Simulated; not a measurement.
**CHSSi (doublet): density, localisation and related maps**

Input

```
crystal:
  periodic: [false, false, false]
  atoms:
    - {symbol: C, position_ang: [0.463640, -0.049673, 0.317890]}
    - {symbol: S, position_ang: [-0.775397, 0.371892, 1.471005]}
    - {symbol: Si, position_ang: [-0.674608, -1.373613, 0.010764]}
    - {symbol: H, position_ang: [1.386295, 0.514903, 0.160741]}
basis:
  gaussian:
    orbitals: def2-TZVPD
output: {forces: true, orbitals: {seedname: orbitals}}
hamiltonian:
  xc: {name: PBE0}
magnetization:
  spin_polarized: true
  initial_magnetization: 1
```

Launched as:

```sh
dft run input.yaml --threads 1 --pin off --max-ram 2610MiB --events-out events.jsonl --progress --plain --runs-dir runs
```

Geometry: r2SCAN-D4/def2-SVP.

Method: isolated molecule in a Gaussian basis; Kohn-Sham density functional theory, functional PBE0.

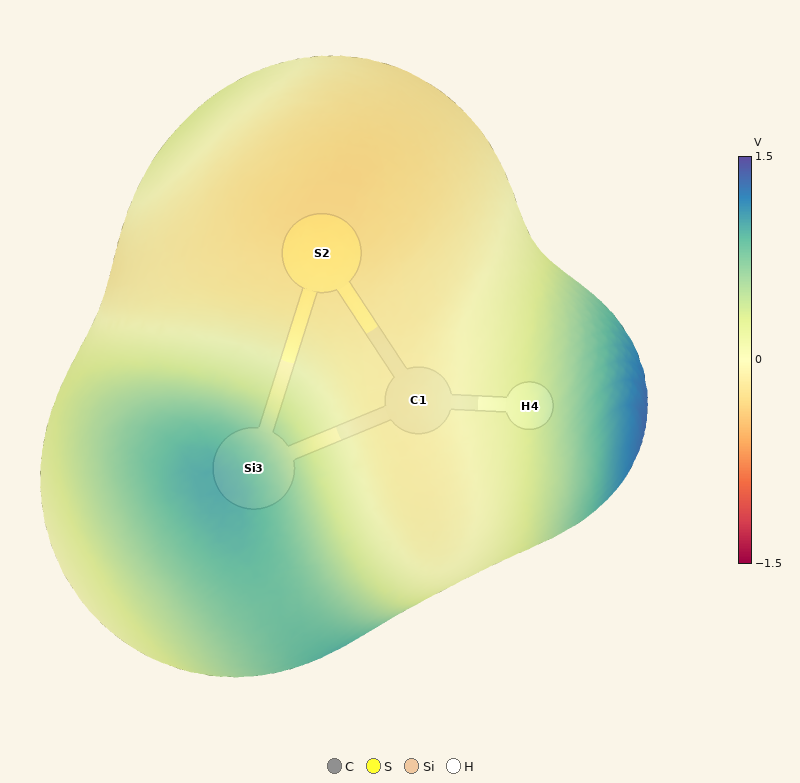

Figure 1. The electrostatic potential painted on the density surface at 0.002 e/bohr³, seen at a tilt; the colour scale runs from red (negative) to blue (positive).

Where is the surface potential most negative and most positive?

Answer. The most negative region (about −0.3 V) lies over S2, the most positive (about +1.3 V) over H4.

How polar is the molecule by this calculation?

Answer. Its dipole moment is 1.00 D.

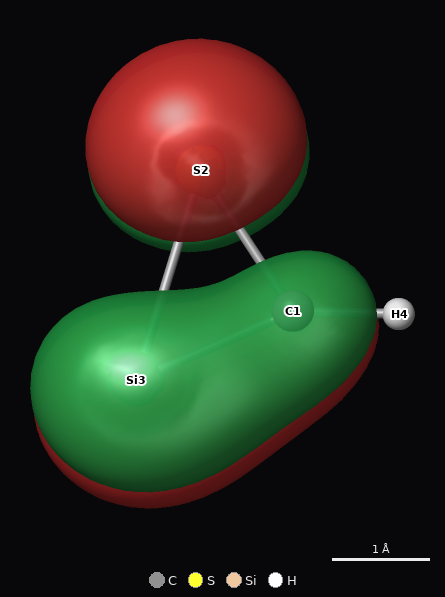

Figure 2. The LUMO (β) at ±0.1 Å⁻³ᐟ² (green and red are the two phases), seen across its widest extent.

Where does this orbital lie, and at what energy?

Answer. Its weight (Hirshfeld) is mainly on S2 (about 45 %), Si3 (about 35 %) and C1 (about 20 %); it changes sign across the molecular plane (π type); π-bonding across C1–Si3; π-antibonding (a node) across C1–S2 and S2–Si3. Its energy is −2.87 eV.

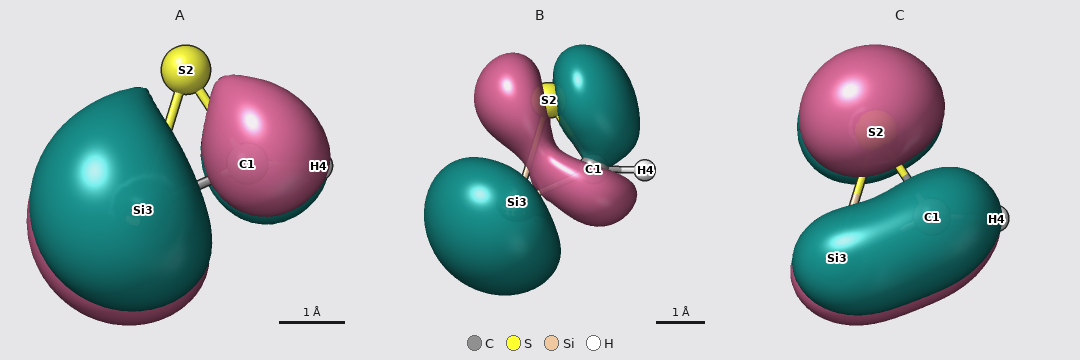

Figure 3. Three frontier orbitals at ±0.08 Å⁻³ᐟ² (teal and pink are the two phases), in no order.

Order the three orbitals by energy and name them. All are α orbitals.

Answer. B is the HOMO−1 (α) (−7.87 eV). By Hirshfeld shares it lies mainly on Si3 (about 60 %), S2 (about 25 %) and C1 (about 15 %); it is symmetric in the molecular plane (an in-plane orbital: σ, lone-pair or in-plane π type). C is the HOMO (α) (−5.82 eV). By Hirshfeld shares it lies mainly on S2 (about 45 %), C1 (about 30 %) and Si3 (about 20 %); it changes sign across the molecular plane (π type); π-bonding across C1–Si3; π-antibonding (a node) across C1–S2 and S2–Si3. A is the LUMO (α) (−2.00 eV). Its weight (Hirshfeld) is mainly on Si3 (about 70 %) and C1 (about 20 %); it changes sign across the molecular plane (π type).

What is the gap between the highest occupied and lowest empty α orbitals?

Answer. 3.82 eV between the orbital energies.

The run behind this (4 atoms in its input) took 4.8 s (wall time) on one thread of Intel Xeon 6975P-C (Granite Rapids). The host was shared with other jobs. The program was a development build.
